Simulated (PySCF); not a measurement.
**Run report: C2H5GeN (charge +1), geometry relaxation (part 1 of 3)**

C2H5GeN, charge +1, multiplicity 2, computed with HF/6-31G*, UHF (PySCF 2.14.0).

The atoms were displaced at random from an optimised geometry. The geometry is that of the parent species in another charge or spin state.

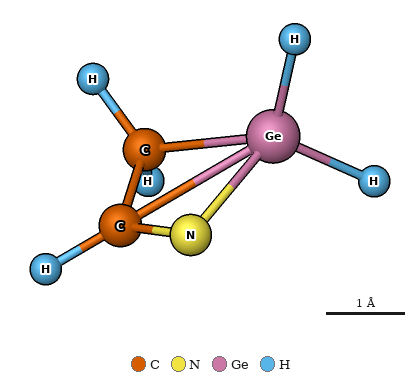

Fig. 1: The input geometry (ball-and-stick view, seen at a tilt). Sticks mark near contacts. Bond lengths as drawn: C–C 1.47 Å, C–Ge 2.00 to 2.27 Å, C–H 1.05 to 1.12 Å, C–N 1.32 Å, Ge–H 1.50 to 1.54 Å and Ge–N 1.88 Å.

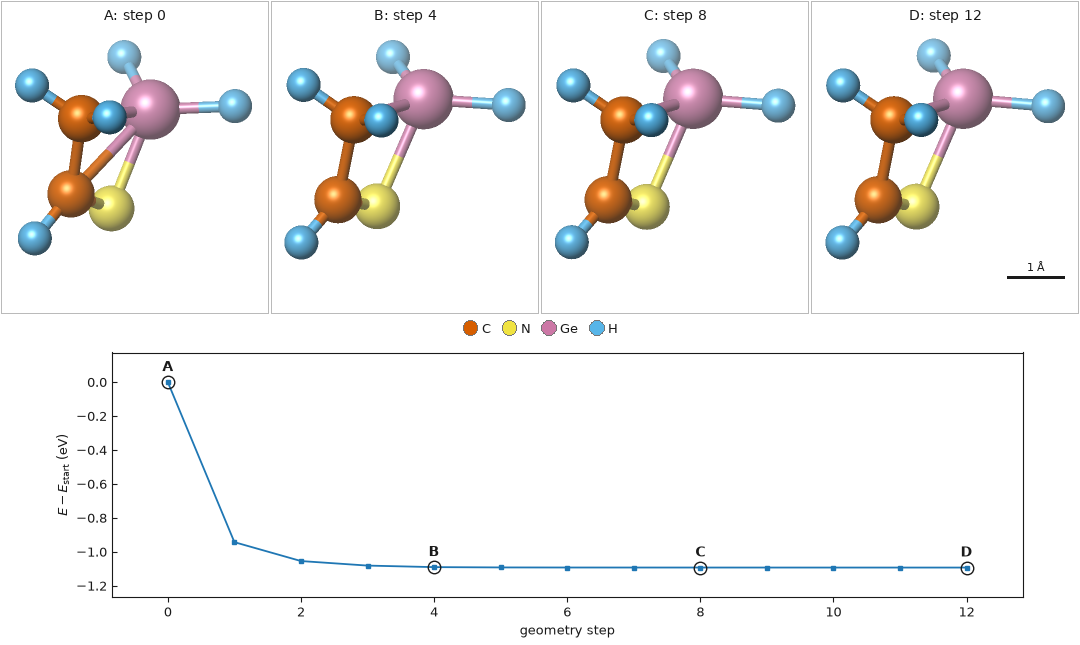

Fig. 2: Frames of the relaxation (ball-and-stick view, seen at a tilt) above the curves, on which the letters mark them (steps are counted from 0).

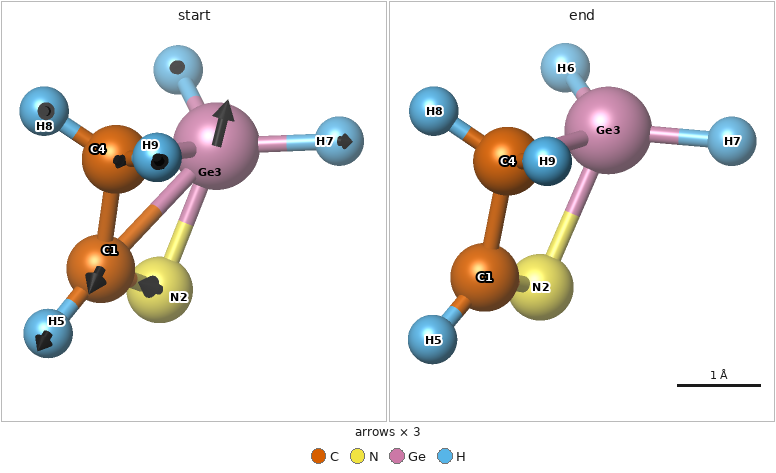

Fig. 3: Before (left) and after (right) the relaxation, at one scale (ball-and-stick view, seen at a tilt). The black arrows give the displacements, magnified 3 times. The largest move after the best rigid fit is that of Ge3, 0.20 Å. Largest moves by element: Ge 0.20 Å, C 0.13 Å, N 0.13 Å, H 0.09 Å. Among the contacts that change: C1–Ge3 2.270 → 2.549 Å, N2–Ge3 1.880 → 2.076 Å, C1–N2 1.323 → 1.257 Å, C1–C4 1.465 → 1.523 Å. Among the angles that change: C1–C4–Ge3 80.4° → 91.8°, N2–C1–C4 115.9° → 105.5°, N2–Ge3–C4 75.2° → 66.0°. The energy falls by 1.092 eV in 12 geometry steps. Largest force component: 4.9 eV/Å at the start, 0.0032 eV/Å at the end. (Atoms are counted from 1 in the order of the input.)

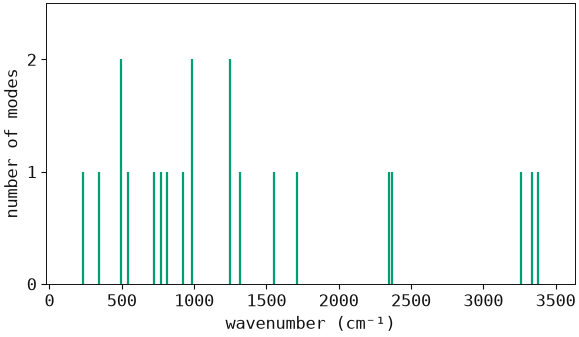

Fig. 4: Harmonic vibrational wavenumbers from the force constants; neighbouring modes closer than 14 cm⁻¹ are counted in one stick. 21 modes from 231 to 3379 cm⁻¹, none imaginary.

These pictures come from the run below.

### Input file (job.py)
```python
from pyscf import gto, symm
from pyscf.hessian import thermo
from pyscf.geomopt.geometric_solver import kernel as optimise

system = gto.Mole()
system.atom = 'input.xyz'
system.spin = 1
system.verbose = 3
system.max_memory = 1860
system.basis = '6-31g*'
system.charge = 1
system.build()

mf = system.UHF()
mf.conv_tol = 1e-10
mf = mf.newton()
converged, mol_eq = optimise(mf, maxsteps=80)
print('converged:', converged)
print(mol_eq.tostring())

mf.reset(mol_eq)
system = mol_eq
mf.kernel()
etot = mf.e_tot
print('Final energy', etot)
hess = mf.Hessian().kernel()
modes = thermo.harmonic_analysis(system, hess)
thermo.dump_normal_mode(system, modes)
symm.geom.TOLERANCE = 1e-3  # for the symmetry number
th = thermo.thermo(mf, modes['freq_au'], 298.15, 101325)
thermo.dump_thermo(system, th)
```

### File input.xyz
```
9
C2H5GeN
C     -0.216055    -0.489883    -1.071748
N      1.068401    -0.176981    -1.132501
Ge     0.924300     0.537652     0.600444
C     -0.895052    -0.168328     0.186080
H     -0.706096    -1.028219    -1.911316
H      1.073337     2.070025     0.662890
H      1.807802    -0.133111     1.615559
H     -1.714973     0.487740     0.093134
H     -1.230372    -1.047782     0.800189
```

Launch command:
```bash
OMP_NUM_THREADS=1 python job.py
```

### Log
```
#|     Arguments passed to driver run_optimizer():      |#
customengine              <pyscf.geomopt.geometric_solver.PySCFEngine object>
maxiter                   80
----------------------------------------------------------
Custom engine selected.
Bonds will be generated from interatomic distances less than 1.20 times sum of covalent radii
27 internal coordinates being used (instead of 27 Cartesians)
Internal coordinate system (atoms numbered from 1):
Distance 1-2
Distance 1-3
Distance 1-4
Distance 1-5
Distance 2-3
Distance 3-4
Distance 3-6
Distance 3-7
Distance 4-8
Distance 4-9
Angle 2-1-5
Angle 4-1-5
Angle 1-2-3
Angle 1-3-4
Angle 1-3-7
Angle 2-3-4
Angle 2-3-6
Angle 2-3-7
Angle 4-3-6
Angle 4-3-7
Angle 6-3-7
Angle 1-4-3
Angle 1-4-8
Angle 1-4-9
Angle 3-4-8
Angle 3-4-9
Angle 8-4-9
LinearAngleX 3-1-5
LinearAngleY 3-1-5
Out-of-Plane 1-2-3-4
Out-of-Plane 1-2-3-5
Out-of-Plane 1-2-4-5
Out-of-Plane 1-3-4-5
Out-of-Plane 3-1-2-4
Out-of-Plane 3-1-6-7
Dihedral 4-1-2-3
Dihedral 5-1-2-3
Dihedral 2-1-3-4
Dihedral 2-1-3-6
Dihedral 2-1-3-7
Dihedral 4-1-3-2
Dihedral 4-1-3-6
Dihedral 4-1-3-7
Dihedral 2-1-4-3
Dihedral 2-1-4-8
Dihedral 2-1-4-9
Dihedral 3-1-4-8
Dihedral 3-1-4-9
Dihedral 5-1-4-3
Dihedral 5-1-4-8
Dihedral 5-1-4-9
Dihedral 1-2-3-4
Dihedral 1-2-3-6
Dihedral 1-2-3-7
Dihedral 1-3-4-8
Dihedral 1-3-4-9
Dihedral 2-3-4-1
Dihedral 2-3-4-8
Dihedral 2-3-4-9
Dihedral 6-3-4-1
Dihedral 6-3-4-8
Dihedral 6-3-4-9
Dihedral 7-3-4-1
Dihedral 7-3-4-8
Dihedral 7-3-4-9
Translation-X 1-9
Translation-Y 1-9
Translation-Z 1-9
Rotation-A 1-9
Rotation-B 1-9
Rotation-C 1-9
<class 'geometric.internal.Distance'> : 10
<class 'geometric.internal.Angle'> : 17
<class 'geometric.internal.LinearAngle'> : 2
<class 'geometric.internal.OutOfPlane'> : 6
<class 'geometric.internal.Dihedral'> : 30
<class 'geometric.internal.TranslationX'> : 1
<class 'geometric.internal.TranslationY'> : 1
<class 'geometric.internal.TranslationZ'> : 1
<class 'geometric.internal.RotationA'> : 1
<class 'geometric.internal.RotationB'> : 1
<class 'geometric.internal.RotationC'> : 1
> ===== Optimization Info: ====
> Job type: Energy minimization
> Maximum number of optimization cycles: 80
> Initial / maximum trust radius (Angstrom): 0.100 / 0.300
> Convergence Criteria:
> Will converge when all 5 criteria are reached:
>  |Delta-E| < 1.00e-06
>  RMS-Grad  < 3.00e-04
>  Max-Grad  < 4.50e-04
>  RMS-Disp  < 1.20e-03
>  Max-Disp  < 1.80e-03
> === End Optimization Info ===

Geometry optimization cycle 1
Cartesian coordinates (Angstrom)
 Atom        New coordinates             dX        dY        dZ
   C  -0.216055  -0.489883  -1.071748    0.000000  0.000000  0.000000
   N   1.068401  -0.176981  -1.132501    0.000000  0.000000  0.000000
  Ge   0.924300   0.537652   0.600444    0.000000  0.000000  0.000000
   C  -0.895052  -0.168328   0.186080    0.000000  0.000000 -0.000000
   H  -0.706096  -1.028219  -1.911316    0.000000  0.000000  0.000000
   H   1.073337   2.070025   0.662890    0.000000  0.000000 -0.000000
   H   1.807802  -0.133111   1.615559   -0.000000  0.000000  0.000000
   H  -1.714973   0.487740   0.093134    0.000000  0.000000  0.000000
   H  -1.230372  -1.047782   0.800189    0.000000  0.000000  0.000000

WARN: Mole.unit (angstrom) is changed to Bohr

WARN: HOMO -0.260968509719209 >= LUMO -0.260968509719209

converged SCF energy = -2207.81437306301  <S^2> = 0.89880689  2S+1 = 2.1436482
--------------- SecondOrderUHF_Scanner gradients ---------------
         x                y                z
0 C    -0.0252250337     0.0476465253     0.0947626248
1 N     0.0902993532     0.0208416125    -0.0014566976
2 Ge    -0.0093624026    -0.0552365517    -0.0798809486
3 C    -0.0354816677     0.0180570457    -0.0359518201
4 H    -0.0117034340    -0.0128402836    -0.0107060464
5 H    -0.0004338890     0.0066146228     0.0075470040
6 H    -0.0045054830     0.0093350363    -0.0002231666
7 H     0.0110195537    -0.0197789174     0.0062029667
8 H    -0.0146069968    -0.0146390898     0.0197060837
----------------------------------------------
cycle 1: E = -2207.81437306  dE = -2207.81  norm(grad) = 0.186725
Step    0 : Gradient = 6.224e-02/1.090e-01 (rms/max) Energy = -2207.8143730630
Hessian Eigenvalues: 2.67491e-02 3.96125e-02 4.09028e-02 ... 3.28255e-01 3.93007e-01 5.54030e-01

Geometry optimization cycle 2
Cartesian coordinates (Angstrom)
 Atom        New coordinates             dX        dY        dZ
   C  -0.283724  -0.561996  -1.162298   -0.067669 -0.072113 -0.090550
   N   0.926714  -0.201385  -1.095001   -0.141687 -0.024404  0.037500
  Ge   0.909444   0.576646   0.686970   -0.014856  0.038994  0.086526
   C  -0.816360  -0.158564   0.183652    0.078692  0.009764 -0.002428
   H  -0.742737  -1.074934  -1.995612   -0.036641 -0.046715 -0.084296
   H   1.058327   2.088476   0.686720   -0.015010  0.018451  0.023830
   H   1.815204  -0.131642   1.687049    0.007402  0.001469  0.071490
   H  -1.639238   0.538266   0.093689    0.075735  0.050526  0.000555
   H  -1.116338  -1.023753   0.757563    0.114034  0.024029 -0.042626
converged SCF energy = -2207.84901354995  <S^2> = 0.84382469  2S+1 = 2.0917215
--------------- SecondOrderUHF_Scanner gradients ---------------
         x                y                z
0 C    -0.0146741335     0.0056003855     0.0080499692
1 N     0.0025997058     0.0083374257     0.0225070282
2 Ge    -0.0155538565    -0.0217822097    -0.0338625422
3 C     0.0257521425     0.0081498437    -0.0009857559
4 H     0.0007999336    -0.0031737713    -0.0023461799
5 H    -0.0010893510    -0.0000620280     0.0049142449
6 H     0.0010611929     0.0033683207     0.0048405091
7 H    -0.0004975075    -0.0017579652    -0.0020545968
8 H     0.0016018736     0.0013199984    -0.0010626767
----------------------------------------------
cycle 2: E = -2207.84901355  dE = -0.0346405  norm(grad) = 0.0598198
Step    1 : Displace = 1.034e-01/1.485e-01 (rms/max) Trust = 1.000e-01 (=) Grad = 1.994e-02/4.316e-02 (rms/max) E (change) = -2207.8490135499 (-3.464e-02) Quality = 0.950
Hessian Eigenvalues: 2.67522e-02 3.95425e-02 4.09044e-02 ... 3.30927e-01 3.93363e-01 5.44046e-01

Geometry optimization cycle 3
Cartesian coordinates (Angstrom)
 Atom        New coordinates             dX        dY        dZ
   C  -0.270540  -0.567073  -1.162529    0.013184 -0.005077 -0.000231
   N   0.927275  -0.203370  -1.110363    0.000561 -0.001985 -0.015362
  Ge   0.921648   0.599659   0.723195    0.012204  0.023014  0.036225
   C  -0.848794  -0.174366   0.187833   -0.032434 -0.015802  0.004182
   H  -0.725715  -1.065368  -1.996639    0.017022  0.009566 -0.001027
   H   1.090328   2.106727   0.663548    0.032001  0.018251 -0.023171
   H   1.839250  -0.134907   1.684881    0.024046 -0.003265 -0.002168
   H  -1.666927   0.534162   0.103307   -0.027689 -0.004104  0.009619
   H  -1.155233  -1.044351   0.749497   -0.038895 -0.020597 -0.008066
converged SCF energy = -2207.85310282721  <S^2> = 0.84083535  2S+1 = 2.0888613
--------------- SecondOrderUHF_Scanner gradients ---------------
         x                y                z
0 C     0.0034002139     0.0027808333     0.0000726961
1 N    -0.0081230560    -0.0003513637     0.0064648374
2 Ge     0.0033152318    -0.0070405492    -0.0143912396
3 C     0.0014538123    -0.0006634513     0.0014707060
4 H     0.0036339343     0.0009434067     0.0021567657
5 H    -0.0006211106    -0.0002665847     0.0030794772
6 H    -0.0000433222     0.0027753017     0.0026270097
7 H    -0.0030272192     0.0007129458     0.0002043335
8 H     0.0000115155     0.0011094613    -0.0016845860
----------------------------------------------
cycle 3: E = -2207.85310283  dE = -0.00408928  norm(grad) = 0.0213696
Step    2 : Displace = 3.248e-02/4.475e-02 (rms/max) Trust = 1.414e-01 (+) Grad = 7.123e-03/1.636e-02 (rms/max) E (change) = -2207.8531028272 (-4.089e-03) Quality = 1.165
Hessian Eigenvalues: 2.67240e-02 3.36287e-02 3.97470e-02 ... 3.37753e-01 3.94677e-01 5.65111e-01

Geometry optimization cycle 4
Cartesian coordinates (Angstrom)
 Atom        New coordinates             dX        dY        dZ
   C  -0.266145  -0.569595  -1.165310    0.004395 -0.002522 -0.002781
   N   0.933658  -0.198325  -1.113918    0.006384  0.005045 -0.003555
  Ge   0.911463   0.611963   0.751326   -0.010185  0.012304  0.028130
   C  -0.851732  -0.180076   0.189422   -0.002938 -0.005710  0.001589
   H  -0.731622  -1.062930  -2.003665   -0.005907  0.002439 -0.007026
   H   1.097106   2.115780   0.643785    0.006778  0.009054 -0.019763
   H   1.837081  -0.148501   1.681783   -0.002169 -0.013593 -0.003098
   H  -1.660881   0.533287   0.103109    0.006046 -0.000875 -0.000198
   H  -1.157635  -1.050491   0.756199   -0.002402 -0.006141  0.006702
converged SCF energy = -2207.85408578059  <S^2> = 0.85209292  2S+1 = 2.0996123
--------------- SecondOrderUHF_Scanner gradients ---------------
         x                y                z
0 C     0.0005465889     0.0004727252    -0.0010261372
1 N    -0.0017608320     0.0008193697     0.0037313692
2 Ge     0.0047907874    -0.0027269638    -0.0049403623
3 C    -0.0034838783     0.0006782413     0.0009236731
4 H     0.0009863810    -0.0005785100    -0.0010741427
5 H    -0.0002329649     0.0004264876     0.0010036830
6 H    -0.0002717470     0.0015657561     0.0010004439
7 H    -0.0004149758     0.0001233440     0.0004636634
8 H    -0.0001593592    -0.0007804501    -0.0000821904
----------------------------------------------
cycle 4: E = -2207.85408578  dE = -0.000982953  norm(grad) = 0.00978728
Step    3 : Displace = 1.540e-02/3.240e-02 (rms/max) Trust = 2.000e-01 (+) Grad = 3.262e-03/7.402e-03 (rms/max) E (change) = -2207.8540857806 (-9.830e-04) Quality = 1.341
Hessian Eigenvalues: 2.33126e-02 2.71254e-02 3.96795e-02 ... 3.45896e-01 3.96415e-01 5.67621e-01

Geometry optimization cycle 5
Cartesian coordinates (Angstrom)
 Atom        New coordinates             dX        dY        dZ
   C  -0.260751  -0.570033  -1.163957    0.005394 -0.000438  0.001353
   N   0.938742  -0.195396  -1.121664    0.005084  0.002929 -0.007745
  Ge   0.898023   0.620385   0.769788   -0.013440  0.008422  0.018463
   C  -0.847525  -0.182315   0.190124    0.004207 -0.002239  0.000702
   H  -0.736692  -1.058928  -1.997341   -0.005070  0.004001  0.006324
   H   1.096472   2.118508   0.631822   -0.000634  0.002727 -0.011964
   H   1.829892  -0.163106   1.675614   -0.007189 -0.014605 -0.006169
   H  -1.654469   0.531059   0.097418    0.006412 -0.002228 -0.005691
   H  -1.152400  -1.049060   0.760927    0.005235  0.001431  0.004728
converged SCF energy = -2207.85441959936  <S^2> = 0.85774837  2S+1 = 2.1049925
--------------- SecondOrderUHF_Scanner gradients ---------------
         x                y                z
0 C    -0.0003974280    -0.0005162024    -0.0017213889
1 N    -0.0004750994     0.0004709627     0.0014836890
2 Ge     0.0025524985     0.0001831780    -0.0002877925
3 C    -0.0035491158    -0.0003701583     0.0007341587
4 H     0.0008346748     0.0002082493    -0.0001593596
5 H    -0.0001365113    -0.0001425081    -0.0003405573
6 H    -0.0000513600     0.0002521792     0.0001998433
7 H     0.0007533657     0.0000239668     0.0001775265
8 H     0.0004689756    -0.0001096671    -0.0000861191
----------------------------------------------
cycle 5: E = -2207.8544196  dE = -0.000333819  norm(grad) = 0.00527313
Step    4 : Displace = 1.250e-02/2.429e-02 (rms/max) Trust = 2.828e-01 (+) Grad = 1.758e-03/3.643e-03 (rms/max) E (change) = -2207.8544195994 (-3.338e-04) Quality = 1.230
Hessian Eigenvalues: 2.10857e-02 2.78505e-02 3.96047e-02 ... 3.44131e-01 3.97463e-01 5.67753e-01
```

Time and hardware: the PySCF run behind this (9 atoms in its input) took 4.5 min of wall time on one thread of Arm Neoverse V1. The host was shared, so the time is rough.
